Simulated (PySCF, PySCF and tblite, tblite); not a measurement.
# C5H7N2P: a path driven as rotation about a bond, and NMR exchange, part 2 of 2

PySCF and tblite. Atoms count from 0. The steps go on from the part before.

### 7 Shieldings, saddle of leg 1: CAM-B3LYP/pcSseg-1

What the job is given:

```
{"job": {"kind": "nmr", "xc": "CAM-B3LYP", "basis": "pcSseg-1", "pop": false}, "charge": 0, "multiplicity": 1}
C      2.709521     0.380966    -0.445043
N      1.638580     0.829622     0.151248
N      0.673690    -0.071925     0.113251
C     -0.566237     0.280185     0.721821
C     -1.830655    -0.455562     0.413693
C     -1.636624     0.933675    -0.110543
C      0.978228    -1.227202    -0.504730
P      2.588912    -1.240565    -1.113677
H      3.576461     1.015860    -0.486593
H     -0.416586     0.657896     1.726862
H     -1.804355    -1.268462    -0.294387
H     -2.524098    -0.613653     1.225214
H     -1.443381     1.050549    -1.165745
H     -2.195737     1.745689     0.325857
H      0.252280    -2.017072    -0.557227
```

Standard output:

```text
coarse grid: 13520 points
cycle   1  E = -645.2307479301  dE =  1.827e+00  |g| = 4.256e-01  |ddm| = 3.676e+00
cycle   2  E = -645.2159630810  dE =  1.478e-02  |g| = 5.522e-01  |ddm| = 8.260e-01
cycle   3  E = -645.2769722772  dE = -6.101e-02  |g| = 6.373e-02  |ddm| = 4.392e-01
cycle   4  E = -645.2777137146  dE = -7.414e-04  |g| = 3.588e-02  |ddm| = 8.170e-02
cycle   5  E = -645.2780221626  dE = -3.084e-04  |g| = 9.016e-03  |ddm| = 3.457e-02
cycle   6  E = -645.2780403711  dE = -1.821e-05  |g| = 2.997e-03  |ddm| = 1.050e-02
cycle   7  E = -645.2780427485  dE = -2.377e-06  |g| = 1.112e-03  |ddm| = 3.189e-03
final grid: 127560 points
cycle   8  E = -645.3398852717  dE = -3.218e-05  |g| = 3.936e-03  |ddm| = 1.650e-02
cycle   9  E = -645.3398853223  dE = -5.056e-08  |g| = 4.069e-03  |ddm| = 6.743e-03
cycle  10  E = -645.3398892389  dE = -3.917e-06  |g| = 7.220e-04  |ddm| = 3.767e-03
cycle  11  E = -645.3398893484  dE = -1.095e-07  |g| = 3.051e-04  |ddm| = 8.391e-04
cycle  12  E = -645.3398893698  dE = -2.137e-08  |g| = 6.764e-05  |ddm| = 2.774e-04
cycle  13  E = -645.3398893710  dE = -1.268e-09  |g| = 2.341e-05  |ddm| = 9.825e-05
cycle  14  E = -645.3398893712  dE = -1.974e-10  |g| = 1.317e-05  |ddm| = 3.952e-05
converged SCF energy = -645.3398893712

GIAO shielding tensors (ppm)
atom      isotropic    diamagn.    paramagn.     s11        s22        s33       span
  0 C       10.403     260.743    -250.340   -121.617     25.439    127.387    249.003
  1 N     -122.377     325.002    -447.378   -404.726   -122.632    160.227    564.954
  2 N        5.771     329.563    -323.791    -96.939      7.014    107.240    204.179
  3 C      147.781     244.697     -96.916    107.007    125.136    211.201    104.194
  4 C      178.598     254.062     -75.464    151.546    176.088    208.159     56.613
  5 C      174.034     251.677     -77.642    140.075    172.268    209.760     69.685
  6 C       18.898     256.574    -237.677   -126.385     45.470    137.608    263.993
  7 P      182.650     968.147    -785.497     49.154     64.605    434.193    385.039
  8 H       22.945      30.501      -7.556     20.944     21.289     26.602      5.658
  9 H       27.867      30.688      -2.822     21.253     26.573     35.774     14.521
 10 H       30.371      32.780      -2.409     24.361     28.293     38.459     14.098
 11 H       30.673      30.181       0.492     24.637     26.612     40.770     16.134
 12 H       31.174      31.772      -0.598     26.240     29.186     38.095     11.855
 13 H       30.810      30.353       0.457     25.631     25.803     40.997     15.366
 14 H       23.266      32.785      -9.519     19.773     20.330     29.695      9.922
```

Run time: 38 s. Hardware: 1 thread of Arm Neoverse V2, shared host; peak memory 0.9 GiB.

Key values: HOMO -7.94 eV, LUMO 0.66 eV; dipole 3.01 D.

The fields below are evaluated on a grid from the run's orbitals.

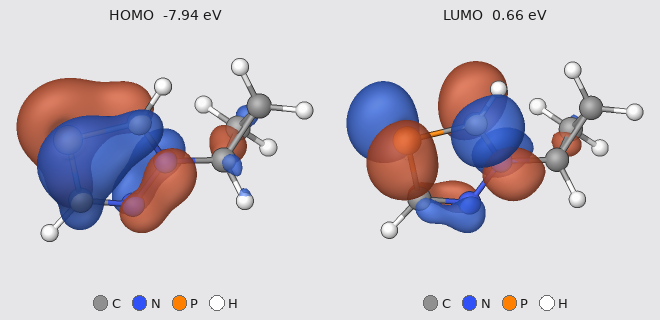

Frontier orbitals at CAM-B3LYP/pcSseg-1; each surface holds 70 % of the orbital's density, blue and red mark the sign.

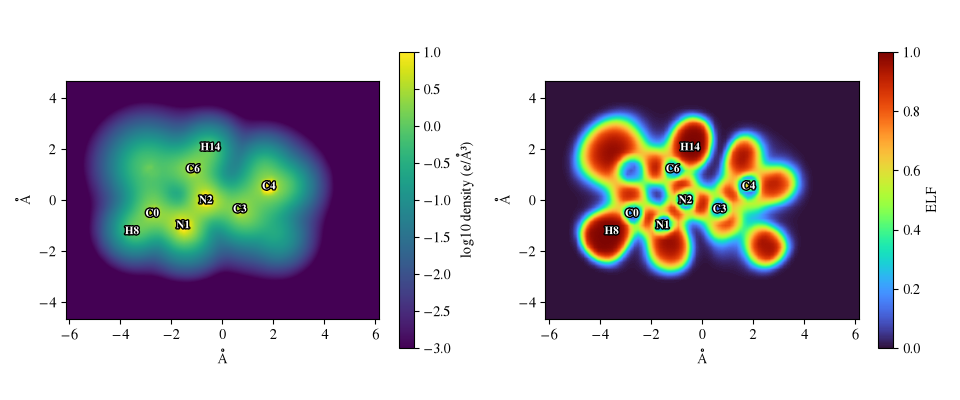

Density (left) and ELF (right) in a plane through or near 8 of the atoms.

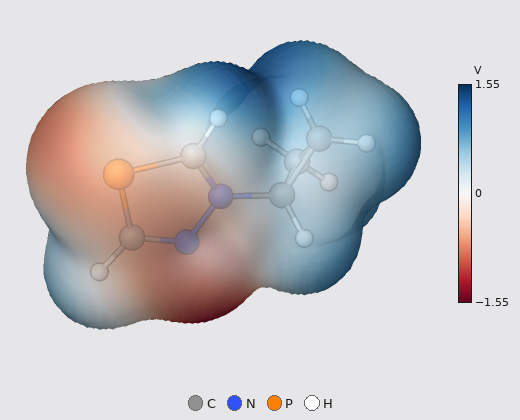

The potential that a unit positive charge feels on the 0.002 e/bohr³ surface, from -1.55 V near N1 to 1.33 V near H14.

### 8 Shieldings, end: CAM-B3LYP/pcSseg-1

What the job is given:

```
{"job": {"kind": "nmr", "xc": "CAM-B3LYP", "basis": "pcSseg-1", "pop": false}, "charge": 0, "multiplicity": 1}
C      2.827832     0.142616    -0.116540
N      1.779188     0.605572     0.510990
N      0.674672     0.077389     0.018980
C     -0.558683     0.484386     0.598527
C     -1.697242    -0.482143     0.742165
C     -1.789621     0.641515    -0.245061
C      0.841671    -0.796827    -0.989166
P      2.500986    -1.014463    -1.397571
H      3.799440     0.491172     0.184517
H     -0.368782     1.196493     1.390993
H     -1.559873    -1.484866     0.367470
H     -2.291016    -0.432340     1.641317
H     -1.715534     0.408991    -1.296379
H     -2.446645     1.469214    -0.028783
H     -0.010576    -1.269150    -1.442042
```

Standard output:

```text
coarse grid: 13520 points
cycle   1  E = -645.2300000127  dE =  1.839e+00  |g| = 4.263e-01  |ddm| = 3.664e+00
cycle   2  E = -645.2153929207  dE =  1.461e-02  |g| = 5.519e-01  |ddm| = 8.262e-01
cycle   3  E = -645.2761977656  dE = -6.080e-02  |g| = 6.406e-02  |ddm| = 4.345e-01
cycle   4  E = -645.2769567292  dE = -7.590e-04  |g| = 3.501e-02  |ddm| = 8.062e-02
cycle   5  E = -645.2772482510  dE = -2.915e-04  |g| = 8.949e-03  |ddm| = 3.373e-02
cycle   6  E = -645.2772663562  dE = -1.811e-05  |g| = 2.814e-03  |ddm| = 1.054e-02
cycle   7  E = -645.2772684845  dE = -2.128e-06  |g| = 1.056e-03  |ddm| = 3.046e-03
final grid: 127560 points
cycle   8  E = -645.3388725280  dE = -3.378e-05  |g| = 4.022e-03  |ddm| = 1.730e-02
cycle   9  E = -645.3388724491  dE =  7.896e-08  |g| = 4.227e-03  |ddm| = 6.993e-03
cycle  10  E = -645.3388766493  dE = -4.200e-06  |g| = 7.685e-04  |ddm| = 3.906e-03
cycle  11  E = -645.3388767750  dE = -1.257e-07  |g| = 3.073e-04  |ddm| = 8.846e-04
cycle  12  E = -645.3388767966  dE = -2.159e-08  |g| = 7.179e-05  |ddm| = 2.745e-04
cycle  13  E = -645.3388767980  dE = -1.425e-09  |g| = 2.372e-05  |ddm| = 1.010e-04
cycle  14  E = -645.3388767982  dE = -2.071e-10  |g| = 1.305e-05  |ddm| = 3.990e-05
converged SCF energy = -645.3388767982

GIAO shielding tensors (ppm)
atom      isotropic    diamagn.    paramagn.     s11        s22        s33       span
  0 C       12.936     261.277    -248.341   -117.203     26.438    129.574    246.777
  1 N     -121.451     323.830    -445.281   -388.324   -120.271    144.241    532.565
  2 N        3.113     330.186    -327.073   -101.049      5.460    104.929    205.978
  3 C      148.138     242.969     -94.831    109.126    119.942    215.344    106.218
  4 C      174.344     253.431     -79.087    139.593    172.558    210.881     71.288
  5 C      174.294     253.462     -79.167    139.428    172.527    210.928     71.500
  6 C       25.521     257.292    -231.771   -119.389     46.502    149.451    268.840
  7 P      172.060     968.105    -796.045     37.886     50.571    427.721    389.835
  8 H       23.109      30.311      -7.202     21.203     21.532     26.593      5.389
  9 H       27.386      31.065      -3.680     19.566     27.068     35.523     15.957
 10 H       30.771      32.320      -1.550     24.752     29.488     38.073     13.321
 11 H       30.704      30.381       0.323     24.717     26.424     40.969     16.252
 12 H       30.777      32.315      -1.538     24.762     29.498     38.071     13.309
 13 H       30.706      30.385       0.321     24.721     26.425     40.972     16.250
 14 H       23.634      33.154      -9.520     19.650     20.745     30.509     10.859
```

Run time: 32 s. Hardware: 1 thread of Arm Neoverse V2, shared host; peak memory 0.9 GiB.

This run: HOMO -7.92 eV, LUMO 0.57 eV; dipole 2.97 D.

### 9 Kinetics and line shapes

What the job is given:

```
{"job": {"smiles": "c1nn(C2CC2)cp1", "charge": 0, "mult": 1, "motion": "rotation", "what": "aryl alkyl", "atoms": [2, 3], "drives": [{"terms": [["t", [1, 2, 3, 4], 0.16666666666666666], ["t", [1, 2, 3, 5], 0.16666666666666666], ["t", [1, 2, 3, 9], 0.16666666666666666], ["t", [6, 2, 3, 4], 0.16666666666666666], ["t", [6, 2, 3, 5], 0.16666666666666666], ["t", [6, 2, 3, 9], 0.16666666666666666]], "by": 180, "n": 12}], "study": "path", "level": {"kind": "nmr", "xc": "CAM-B3LYP", "basis": "pcSseg-1"}, "fields": [300, 360, 500], "first": 0, "seed": 218, "kind": "path"}, "charge": 0, "multiplicity": 1}
C      2.210294     0.120093    -1.217202
N      0.957699     0.360836    -0.932006
N      0.588254    -0.320864     0.134273
C     -0.745770    -0.199646     0.614282
C     -1.854591    -0.009515    -0.379741
C     -1.434482     1.128905     0.496137
C      1.534554    -1.095554     0.693190
P      3.035984    -1.002052    -0.147083
H      2.644505     0.612949    -2.068863
H     -0.919066    -0.810522     1.490574
H     -1.569343     0.033798    -1.418988
H     -2.797008    -0.498978    -0.189555
H     -0.870683     1.924706     0.035769
H     -2.081483     1.440370     1.301241
H      1.296723    -1.676535     1.566057
```

Standard output:

```text
stationary points (kcal/mol above the start)
  n  kind          group   xTB      DFT    lowest mode
  0  minimum      Cs       0.00     0.00      39.6
  1  saddle       C1       1.82     1.31     -53.1
  2  minimum      Cs       0.41     1.92      72.1

GFN2-xTB energies: T/K, barrier G, reaction G (kcal/mol), k forward, k back (1/s)
 150.00     1.97     0.55   8.36e+09   5.37e+10
 200.00     2.08     0.57    4.4e+10   1.85e+11
 250.00     2.21     0.58   1.22e+11   3.96e+11
 298.15     2.34     0.60   2.39e+11   6.56e+11
 350.00     2.49     0.61   4.06e+11   9.76e+11
 400.00     2.64     0.62   5.99e+11   1.31e+12
 500.00     2.97     0.64   1.05e+12   1.99e+12

CAM-B3LYP/pcSseg-1 + D3(BJ) energies: T/K, barrier G, reaction G (kcal/mol), k forward, k back (1/s)
 150.00     1.46     2.06   4.66e+10    4.7e+13
 200.00     1.57     2.08    1.6e+11   2.97e+13
 250.00     1.70     2.09   3.42e+11   2.31e+13
 298.15     1.83     2.10   5.68e+11   1.98e+13
 350.00     1.98     2.12   8.48e+11   1.78e+13
 400.00     2.13     2.13   1.14e+12   1.66e+13
 500.00     2.46     2.15   1.76e+12   1.52e+13
```

Barriers by level (kcal/mol; entropies in cal/(mol K)). Zero-point and thermal terms come from xTB in every row. ΔG‡ leaves symmetry out; the rate counts equivalent paths (a factor of 2); effective ΔG‡, where given, is the barrier that would give that rate by Eyring's equation alone:

```
                      level   ΔE‡  with zero-point   ΔH‡   ΔS‡  ΔG‡ (298 K)  ΔE of reaction  k at 298 K (1/s)  effective ΔG‡
                   GFN2-xTB  1.82             1.77  1.24  -3.7         2.34            0.41           2.4e+11           1.93
CAM-B3LYP/pcSseg-1 + D3(BJ)  1.31             1.26  0.73  -3.7         1.83            1.92                 –              –
```

Where the barrier is not positive, the rates in the log have no meaning.

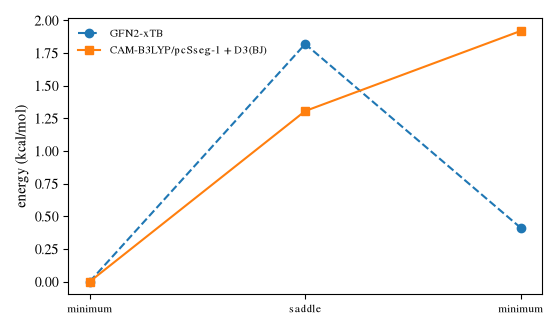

The xTB stationary points, at both levels.

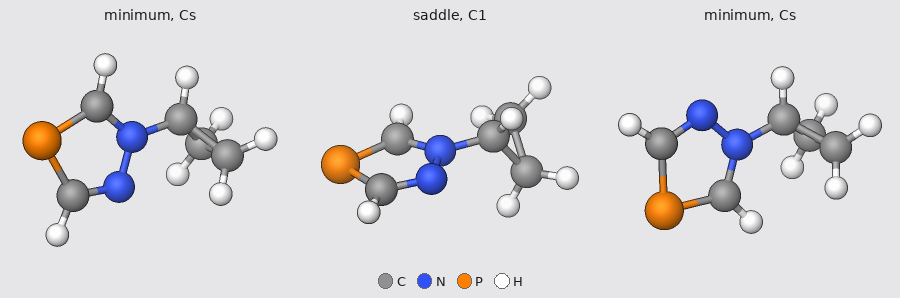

The stationary points in order.

### 10 Summary of results

This closing draws on all 2 parts.

```
                                   quantity                                                    value
                         barrier (GFN2-xTB)                                         ΔE‡ 1.8 kcal/mol
xTB's saddle at CAM-B3LYP/pcSseg-1 + D3(BJ)  1.3 kcal/mol from the start, 1.3 with zero-point energy
```

On the xTB geometries CAM-B3LYP/pcSseg-1 + D3(BJ) finds no proper saddle: the saddle lies below the end, so these points are not stationary on its surface. No rate or coalescence follows from it.
